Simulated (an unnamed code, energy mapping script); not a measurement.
**Spin model of VSe in a distorted zinc-blende structure from collinear orders**

Aim: the exchange couplings of VSe in a distorted zinc-blende structure from the energies of a few collinear orders, and the ordering temperature that they give.

Calculated with the unnamed code; PBE with U = 0.64 eV on V d, ortho-atomic projectors; plane waves, U on orthogonalised atomic orbitals unless named otherwise, collinear spin, no spin–orbit coupling.

### 1. Set-up

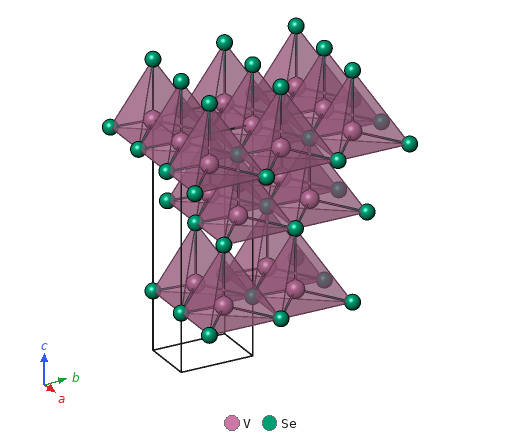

The starting structure, seen slightly off an axis (vanadium pink, selenium teal). 2×2×1 cells are drawn. This picture shows the conventional cell, with its axes. Bonds to atoms that aren't drawn are left out. Some periodic images of atoms are drawn too.

Structure file:

```cif
data_structure
_symmetry_space_group_name_H-M 'P 1'
_symmetry_Int_Tables_number 1
_cell_length_a 4.1885
_cell_length_b 4.0333
_cell_length_c 4.1885
_cell_angle_alpha 58.719
_cell_angle_beta 60.000
_cell_angle_gamma 58.719
_cell_volume 49.04
loop_
_atom_site_label
_atom_site_type_symbol
_atom_site_fract_x
_atom_site_fract_y
_atom_site_fract_z
_atom_site_occupancy
V1 V 0.99435 0.01694 0.99435 1
Se2 Se 0.25565 0.23306 0.25565 1
```

This cell was built for the study (zincblende prototype, lattice guessed from radii), not taken from an experiment; the compound need not form in this structure.

The cell was relaxed beforehand in the unnamed code under PBEsol with U = 3.2 eV on V d, ortho-atomic projectors, from parallel moments.

A Hubbard U penalises fractional filling of the shell. It raises the cost of virtual hops to the neighbours, so couplings that rest on such hops usually weaken.

### 2. Probe run

One run in the crystal's own cell, under PBE with U = 2.56 eV on V d, ortho-atomic projectors, shows which elements keep a moment. Transition or f elements with 0.3 μB or more enter the spin model; moments induced on other atoms do not.

Contents of input.yaml:

```yaml
crystal:
  lattice:
    - [0.0, 2.961721555, 2.961721555]
    - [2.850924394, 0.110797161, 2.850924394]
    - [2.961721555, 2.961721555, 0.0]
  atoms:
    - { symbol: V, position: [0.994351903, 0.016944291, 0.994351903], spin: 2.0 }
    - { symbol: Se, position: [0.255648097, 0.233055709, 0.255648097] }
magnetization:
  spin_polarized: true
kpoints:
  mp_grid: { grid: [8, 8, 8] }
hamiltonian:
  xc: pbe
  hubbard:
    sites: [{ species: V, l: d, u_eff: 2.56 }]
    projectors: ortho-atomic
scf:
  occupations: { method: fermi_dirac, width: 0.05 }
output:
  eigenvalues: true
```

Run with:

```sh
dft run input.yaml --threads 4 --pin off --max-ram 8192MiB --backend cpu --events-out ev --progress --plain --runs-dir out
```

Numbers of over 12 decimals in the logs are rounded to 6 here.

The log of the run:

```text
Engine: dft, aarch64-unknown-linux-gnu
Pseudopotentials: kind: paw
Pseudopotential: V, paw, valence charge 13, recommended cutoff 420 eV (normal), V.paw
Pseudopotential: Se, paw, valence charge 16, recommended cutoff 420 eV (normal), Se.paw
Functional definition: PBE
  parameter kappa = 0.804
  parameter beta = 0.066725
  exchange = pbe_x(kappa = kappa, mu = beta*pi^2/3)
  correlation = pbe_c(beta = beta)
Crystal: 2 atoms, lattice volume = 49.044 Å³
Basis set: ecut = 420 eV, 941 PW (Γ)
Bands: 20, of which v1, the nominal top of the filled ones, is band 15 counted from 1 (14 counted from 0)
Symmetry: 6 space group operations
Space group: R3m (ITA 160), of the structure as read, at distance tolerance 3.7e-5 Å
Magnetic group: BNS 160.65 (UNI 1295), of the structure as read, at distance tolerance 3.7e-5 Å
k-points: 65 of 512 (time reversal used)
Non-local potential: V, projectors of the file, l = 0: 3, l = 1: 2, l = 2: 3, l = 3: 1
Non-local potential: Se, projectors of the file, l = 0: 2, l = 1: 2, l = 2: 3, l = 3: 1
PAW form: soft (Blöchl's): semilocal exchange-correlation on the pseudo side does not see the compensation charge
PAW one-centre angular grid: V, 590 points (default); XC on 64 Gauss nodes
PAW one-centre angular grid: Se, 590 points (default); XC on 64 Gauss nodes
Initial density: superposition of atomic densities (chi_scale 0.1, normalization cell, long waves kept (reshape's long-wave potential 0.00 eV rms))
Starting moments: Σ|m| = 2 μB on 1 of 2 sites
Initial wavefunctions: pseudopotential atomic-orbital guess
Functional: x = pbe(κ = 0.804, μ = 0.219515), c = pbe(β = 0.066725)
SCF iter   1: F=—  HF=-8381.901653 eV  |F-HF|=—  |Δ(HF+E_count)|=         —  Δρ=1.27e-1 (↑1.27e-1 ↓3.00e-2)  dr2=1.49e1  dr2_m=1.36e0  M=3.000 μB ∫|m|=3.621 μB  β_m=1.00  ethr=3.10e-3  ⟨swp⟩=5.0  Hψ=10445  notcnv=0
preconditioner: auto → Kerker (q_TF=auto, 2.500 Å⁻¹)  [metal: Δε(μ)=0.028 eV  Ē_g=7.180 eV  σ=0.050 eV  W_gap=0.14  n_scr=14 (ndim 8)  ℏωp=17.6 eV  f_vac=0.002  D(μ)=1.00/eV (n_scr^D=6)]
spin=Collinear: Kerker preconditioning applied to the charge; magnetization (m = ρ↑ − ρ↓) channel mixes plain (no charge-response kernel on spin).
SCF iter   2: F=—  HF=-8380.255998 eV  |F-HF|=—  |Δ(HF+E_count)|=    1.65e0  Δρ=2.27e-2 (↑2.27e-2 ↓2.27e-2)  dr2=1.41e0  dr2_m=3.11e-2  M=3.000 μB ∫|m|=3.561 μB  β_m=1.00  ethr=3.10e-3  ⟨swp⟩=2.9  Hψ=6170  notcnv=0  defer=85
SCF iter   3: F=—  HF=-8380.321932 eV  |F-HF|=—  |Δ(HF+E_count)|=   6.59e-2  Δρ=1.62e-2 (↑1.62e-2 ↓1.12e-2)  dr2=3.15e-1  dr2_m=1.74e-2  M=3.000 μB ∫|m|=3.493 μB  β_m=0.30  ethr=3.10e-3  ⟨swp⟩=2.1  Hψ=3706  notcnv=0  defer=85
[...]
SCF iter  16: F=—  HF=-8380.532396 eV  |F-HF|=—  |Δ(HF+E_count)|=   3.84e-6  Δρ=3.47e-5 (↑3.47e-5 ↓9.29e-6)  dr2=7.31e-7  dr2_m=1.13e-7  M=3.000 μB ∫|m|=3.372 μB  β_m=0.98  ethr=4.44e-9  ⟨swp⟩=2.0  Hψ=4413  notcnv=0  defer=81
SCF iter  17: F=-8380.532396 eV  HF=-8380.532396 eV  |F-HF|=6.25e-8  |Δ(HF+E_count)|=   4.66e-7  Δρ=7.59e-6 (↑7.59e-6 ↓3.64e-6)  dr2=4.89e-8  dr2_m=4.85e-9  M=3.000 μB ∫|m|=3.372 μB  ethr=3.45e-10  ⟨swp⟩=3.9  Hψ=8923  notcnv=0
SCF 1 converged in 17 iterations: F = -8380.532396 eV  dr2 = 4.89e-8
[...]
Symmetry: 2 space group operations
k-points: 150 of 512 (time reversal used)
[...]
Starting moments: Σ|m| = 2 μB on 1 of 2 sites; this step starts from the density that it was given
[...]
spin=Collinear: Kerker preconditioning applied to the charge; magnetization (m = ρ↑ − ρ↓) channel mixes plain (no charge-response kernel on spin).
[...]
an SCF along what the orbitals of the run's state read of its open shells (or to have them read: on a GPU, or by another smearing), with 4 of the crystal's symmetry operations given up (150 k-points in place of 65), reached no lower state that the run goes on to. This is no proof of a minimum
SCF converged after 17 iterations
Magnetization: 3.0000 μB (16.0000 up, 13.0000 down)
Absolute magnetization: 3.3580 μB (∫|ρ↑−ρ↓|, with the PAW one-centre terms)
Spin contamination: 0.0796 ħ² per cell (⟨S²⟩ above its minimum at these occupations)
Per-site moments (μB) at R_I (Å): [(2.534555, 1.038199), (-0.143934, 1.038199)]
Free energy (F): -8380.532396 eV
Harris-Foulkes:  -8380.532396 eV  (|F-HF|=6.25e-8)
Internal energy: -8380.523058 eV  (E = F + TS)
E sigma→0 (E₀):  -8380.527727 eV
Entropy (-TS):   -0.009339 eV (-4.669 meV/atom)
Fermi energy:    8.744129 eV
--- Per-component energies (eV) ---
  E_band       = -635.909052
  E_kinetic    = 453.343865
  E_local      = -4010.816098  (includes V_loc(G=0)·N_el)
  E_nonlocal   = -635.006407
  E_hartree    = 1902.097679
  E_xc         = -232.947415
  E_vxc        = -261.188739  (∫ρ·V_xc dr)
  E_hubbard    = 1.323288  (on-site DFT+U / exact-exchange correction)
  E_vhub       = -2.144541  (the Hubbard potential's part of the band-sum identity)
  E_paw        = -3028.060750  (= ΣΔE_a)
  E_vpaw       = 15.709006  (= ΣTr[D̂ρ^β])
  E_aug_tail   = -0.000283  (compensation charges beyond the density's cutoff)
  E_ewald      = -2830.456938
  E_smearing   = -0.009339  (= −TS)
  E_closure    = -0.000000  (closes the sum)
  Σ components = -8380.532396   (vs F -8380.532396, Δ=0.00e0)
--- Band table (eV; the first three rows and the last of 130) ---
  k-point 0 ↑: bands = [... 11 lower, 4.6713, 5.4835, 6.5918, 6.5918, 9.5673, 10.9722, 10.9722, 11.4455, ... 1 higher]
  k-point 1 ↑: bands = [... 11 lower, 4.7056, 5.4115, 6.5936, 6.6414, 9.6912, 10.7307, 10.7838, 11.3539, ... 1 higher]
  k-point 2 ↑: bands = [... 11 lower, 4.7712, 5.2997, 6.6538, 6.8069, 9.0890, 10.1827, 10.8562, 11.4830, ... 1 higher]
  k-point 64 ↓: bands = [... 11 lower, 4.7333, 5.7557, 9.9683, 11.2204, 11.4641, 12.2839, 12.4834, 14.5208, ... 1 higher]
Occupation matrices written to <dir>
```

Elapsed: 30 s, on 4 threads of Arm Neoverse V1, shared host; peak memory 1 GiB.

The column dr2 measures how far the density is from self-consistency, as an energy; F and HF (Harris–Foulkes) agree once it is small.

Spin moment in the sphere by atom:

```tsv
atom	spin moment in the sphere (μB)
V1	2.53
Se2	-0.14
```

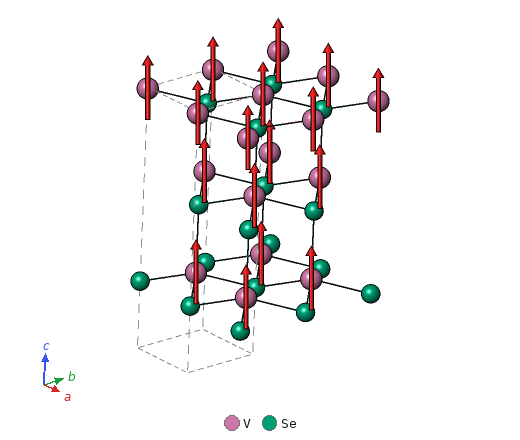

Spin moment in the sphere as arrows, the longest 2.53 μB. Up and down stand for the sign. Arrows give size and sign along the axis of quantisation, drawn up and down the page. Bonds to atoms that aren't drawn are left out. 2×2×1 conventional cells are drawn. Some periodic images of atoms are drawn too.

The run ends ferromagnetic; V carries the moments.

### 3. One set of occupation matrices for all orders

A corrected shell can settle in several orbital fillings. One parallel run, with an occupation width a fifth wider than the orders use, therefore is to supply the occupation matrices. All orders start from them.

input.yaml, the sections that differ from step 2:

```yaml
kpoints:
  mp_grid: { grid: [12, 12, 12] }
hamiltonian:
  xc: pbe
  hubbard:
    sites: [{ species: V, l: d, u_eff: 0.64 }]
    projectors: ortho-atomic
scf:
  occupations: { method: fermi_dirac, width: 0.06 }
# crystal, magnetization, output: as in step 2
```

The log of the run:

```text
[...]
Crystal: 2 atoms, lattice volume = 49.044 Å³
Basis set: ecut = 420 eV, 941 PW (Γ)
Bands: 20, of which v1, the nominal top of the filled ones, is band 15 counted from 1 (14 counted from 0)
Symmetry: 6 space group operations
[...]
k-points: 189 of 1728 (time reversal used)
[...]
Starting moments: Σ|m| = 2 μB on 1 of 2 sites
[...]
SCF iter   1: F=—  HF=-8383.748518 eV  |F-HF|=—  |Δ(HF+E_count)|=         —  Δρ=1.27e-1 (↑1.27e-1 ↓4.08e-2)  dr2=1.79e1  dr2_m=1.04e0  M=2.988 μB ∫|m|=3.369 μB  β_m=1.00  ethr=3.10e-3  ⟨swp⟩=4.7  Hψ=30121  notcnv=0
[...]
SCF iter  14: F=-8381.640702 eV  HF=-8381.640702 eV  |F-HF|=1.92e-8  |Δ(HF+E_count)|=   4.51e-7  Δρ=7.10e-6 (↑7.10e-6 ↓4.09e-6)  dr2=5.77e-8  dr2_m=3.30e-9  M=2.999 μB ∫|m|=3.293 μB  ethr=3.45e-10  ⟨swp⟩=2.4  Hψ=22908  notcnv=0
SCF 1 converged in 14 iterations: F = -8381.640702 eV  dr2 = 5.77e-8
[...]
SCF converged after 14 iterations
Magnetization: 2.9993 μB (15.9996 up, 13.0004 down)
Absolute magnetization: 3.2802 μB (∫|ρ↑−ρ↓|, with the PAW one-centre terms)
[...]
Per-site moments (μB) at R_I (Å): [(2.457094, 1.038199), (-0.113851, 1.038199)]
Free energy (F): -8381.640702 eV
[...]
Internal energy: -8381.621974 eV  (E = F + TS)
E sigma→0 (E₀):  -8381.631338 eV
Entropy (-TS):   -0.018728 eV (-9.364 meV/atom)
Fermi energy:    8.898669 eV
[...]
--- Band table (eV; the first three rows and the last of 378) ---
  k-point 0 ↑: bands = [... 11 lower, 4.7660, 5.1528, 7.5343, 7.5343, 9.5094, 10.9920, 11.1080, 11.1080, ... 1 higher]
  k-point 1 ↑: bands = [... 11 lower, 4.7870, 5.1425, 7.5222, 7.5346, 9.6408, 10.8215, 11.0010, 11.0899, ... 1 higher]
  k-point 2 ↑: bands = [... 11 lower, 4.8434, 5.1408, 7.4996, 7.5482, 9.6779, 10.6333, 10.7234, 11.0858, ... 1 higher]
  k-point 188 ↓: bands = [... 11 lower, 4.7841, 5.5370, 9.4744, 10.2346, 11.0050, 11.3629, 11.8829, 14.8952, ... 1 higher]
Occupation matrices written to <dir>
```

The job ended after 15 s (4 threads; peak memory 0.68 GiB; 56 s of CPU time).

Read from the output:

```yaml
final_state: ferromagnetic
electrons_in_the_corrected_shells: 3.805 e
largest_moment: 2.457 μB
```

### 4. Order 1: parallel, cell A of 4 atoms

Each cell gets its own parallel run on the same mesh, so that most of the mesh error cancels in the differences.

Contents of input.yaml:

```yaml
crystal:
  lattice:
    - [-0.110797161, -2.850924394, 2.850924394]
    - [0.0, -2.961721555, -2.961721555]
    - [5.812645949, 0.110797161, -0.110797161]
  atoms:
    - { symbol: V, position: [0.011296194, 0.0, 0.005648097], spin: 2.0 }
    - { symbol: V, position: [0.511296194, 0.5, 0.505648097], spin: 2.0 }
    - { symbol: Se, position: [0.488703806, 0.0, 0.744351903] }
    - { symbol: Se, position: [0.988703806, 0.5, 0.244351903] }
magnetization:
  spin_polarized: true
kpoints:
  mp_grid: { grid: [10, 9, 7] }
hamiltonian:
  xc: pbe
  hubbard:
    sites:
      - { species: V, l: d, u_eff: 0.64 }
      - { site: 0, l: d, u_eff: 0.64, starting_ns: [{ spin: up, occupation_matrix: v1_major }, { spin: down, occupation_matrix: v1_minor }] }
      - { site: 1, l: d, u_eff: 0.64, starting_ns: [{ spin: up, occupation_matrix: v1_major }, { spin: down, occupation_matrix: v1_minor }] }
    projectors: ortho-atomic
    occupation_matrices:
      v1_major:
        matrix:
          - [0.904, -0.01, 0.01, 0.0, 0.02]
          - [-0.01, 0.54, 0.025, -0.018, -0.025]
          - [0.01, 0.025, 0.54, -0.018, 0.025]
          - [0.0, -0.018, -0.018, 0.904, 0.0]
          - [0.02, -0.025, 0.025, 0.0, 0.54]
      v1_minor:
        matrix:
          - [0.039, 0.002, -0.002, 0.0, -0.005]
          - [0.002, 0.1, -0.003, 0.004, 0.003]
          - [-0.002, -0.003, 0.1, 0.004, -0.003]
          - [0.0, 0.004, 0.004, 0.039, 0.0]
          - [-0.005, 0.003, -0.003, 0.0, 0.1]
scf:
  occupations: { method: fermi_dirac, width: 0.05 }
output:
  eigenvalues: true
  write_density: true
  write_potential: true
  elf: true
  volumetric_format: npy
```

The log of the run:

```text
Warning: crystal.symmetry: narrowed to the stabiliser of the occupation matrices — unitary ops 4 → 2; lowered by the specified shells (site 0, l: d), (site 1, l: d); largest admitted image defect 4.4e-16, smallest excluded 6.8e-4 — at a rounding scale rather than a splitting's, so precision (not physics) most likely lowered the group: (i) a fixed point transcribed at too few decimals — re-emit the block at full precision (to 7 decimals or more, rounded to nearest) from a symmetrised source (a converged report's `n_mat` / `n_mat_spinor`) (of a frozen-density pass: in the run whose state it reads); [rest of the remark cut]
[...]
Crystal: 4 atoms, lattice volume = 98.087 Å³
Basis set: ecut = 420 eV, 1887 PW (Γ)
Bands: 38, of which v1, the nominal top of the filled ones, is band 29 counted from 1 (28 counted from 0)
Symmetry: 2 space group operations
k-points: 316 of 630 (time reversal used)
[...]
Starting moments: Σ|m| = 4 μB on 2 of 4 sites
[...]
SCF iter   1: F=—  HF=-16767.748277 eV  |F-HF|=—  |Δ(HF+E_count)|=         —  Δρ=1.29e-1 (↑1.29e-1 ↓4.05e-2)  dr2=3.65e1  dr2_m=2.19e0  M=5.996 μB ∫|m|=6.805 μB  β_m=1.00  ethr=3.10e-3  ⟨swp⟩=5.5  Hψ=80070  notcnv=0  defer=18
[...]
SCF iter  15: F=-16763.275069 eV  HF=-16763.275069 eV  |F-HF|=3.92e-9  |Δ(HF+E_count)|=   2.84e-8  Δρ=1.46e-6 (↑1.46e-6 ↓1.14e-6)  dr2=7.45e-9  dr2_m=2.24e-10  M=5.999 μB ∫|m|=6.589 μB  ethr=1.72e-10  ⟨swp⟩=5.5  Hψ=54959  notcnv=0
SCF 1 converged in 15 iterations: F = -16763.275069 eV  dr2 = 7.45e-9
[...]
SCF converged after 15 iterations
Magnetization: 5.9995 μB (31.9997 up, 26.0003 down)
Absolute magnetization: 6.5627 μB (∫|ρ↑−ρ↓|, with the PAW one-centre terms)
[...]
Per-site moments (μB) at R_I (Å): [(2.457708, 1.038199), (2.457708, 1.038199), (-0.114099, 1.038199), (-0.114099, 1.038199)]
Free energy (F): -16763.275069 eV
[...]
Internal energy: -16763.247684 eV  (E = F + TS)
E sigma→0 (E₀):  -16763.261377 eV
Entropy (-TS):   -0.027385 eV (-6.846 meV/atom)
Fermi energy:    8.902775 eV
[...]
--- Specified on-site occupations, and those of the state reported ---
  electrons in the specified blocks: 7.6120 specified, 7.6097 found
  site 0 (l=d) ↑: largest change of an orbital's occupation 0.0023; electrons 3.4280 specified, 3.4277 found; spectral distance 0.0027
[...]
site 0 (l=d) ↓: largest change of an orbital's occupation 0.0012; electrons 0.3780 specified, 0.3772 found; spectral distance 0.0014
[...]
--- Band table (eV; the first three rows and the last of 632) ---
  k-point 0 ↑: bands = [... 25 lower, 5.3264, 7.3824, 7.5352, 7.5354, 7.8942, 7.8948, 8.6883, 8.8416, ... 5 higher]
  k-point 1 ↑: bands = [... 25 lower, 5.3029, 7.2725, 7.5034, 7.5520, 7.8749, 8.1713, 8.7848, 8.9570, ... 5 higher]
  k-point 2 ↑: bands = [... 25 lower, 5.2437, 7.1873, 7.4163, 7.5994, 7.8222, 8.7015, 9.0585, 9.2865, ... 5 higher]
  k-point 315 ↓: bands = [... 25 lower, 5.5683, 9.1878, 9.2081, 10.4184, 10.4763, 10.9467, 10.9573, 11.1364, ... 5 higher]
Occupation matrices written to <dir>
```

Run time: 1.9 min. Hardware: 4 threads; peak memory 1.9 GiB.

Spin moment in the sphere by atom:

```tsv
atom	spin moment in the sphere (μB)
V1	2.46
V2	2.46
Se3	-0.11
Se4	-0.11
```

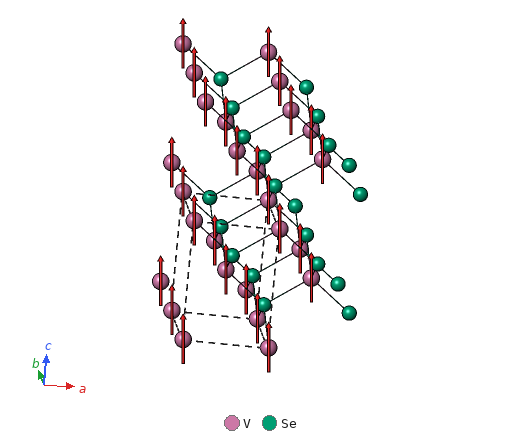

Spin moment in the sphere as arrows, the longest 2.46 μB. Up and down stand for the sign. Arrows give size and sign along the axis of quantisation, drawn up and down the page. Bonds to atoms that aren't drawn are left out. 2×2×2 cells are drawn. Some periodic images of atoms are drawn too.

The run ends ferromagnetic.

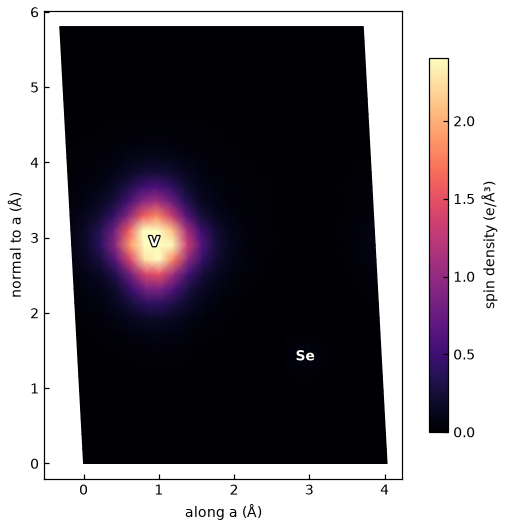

Spin density in the ac plane at fractional y = 0.500, with atoms of V and Se within 0.2 Å of it. The map starts off the cell's origin, so that atoms lie inside it.

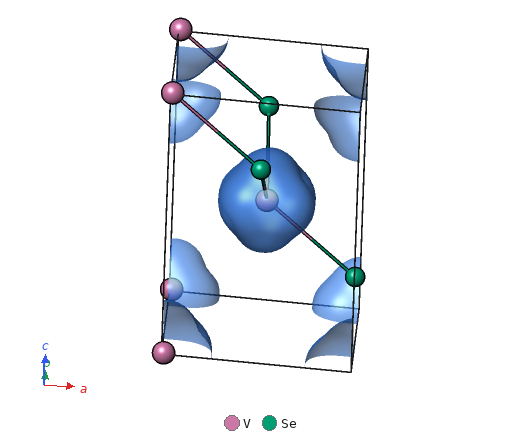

Surface of spin density = 0.12 e/Å³, which holds about 70 % of the integral of its size. Bonds to atoms that aren't drawn are left out.

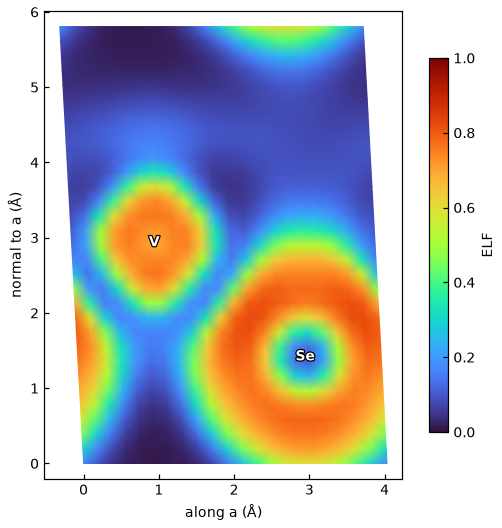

ELF in the ac plane at fractional y = 0.500, with atoms of V and Se within 0.2 Å of it. It is the smooth field of the valence electrons, not physical close to the nuclei. The map starts off the cell's origin, so that atoms lie inside it.

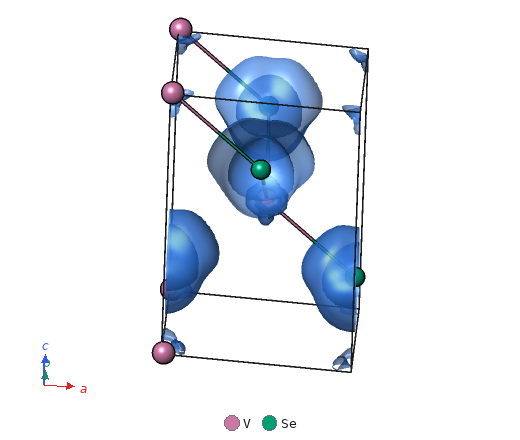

Surface of ELF = 0.75. Bonds to atoms that aren't drawn are left out.

[end of part 1 of 3]

[Logs and program files are shortened in this print: banners, set-up blocks, solver, clock and traceback lines can be left out without a mark of their own.]

[Logs are printed without paths, hosts, clocks, repeated set-up lines and the standing remarks that a program may print on its own settings, such as how far it seeks lower states.]

[Hosts, paths, dates, database ids (printed as entryN), source tags and the programs' standing remarks are cut or masked in the printed files.]

[Where a cell is said to come from a database of computed structures, the database is the Materials Project.]
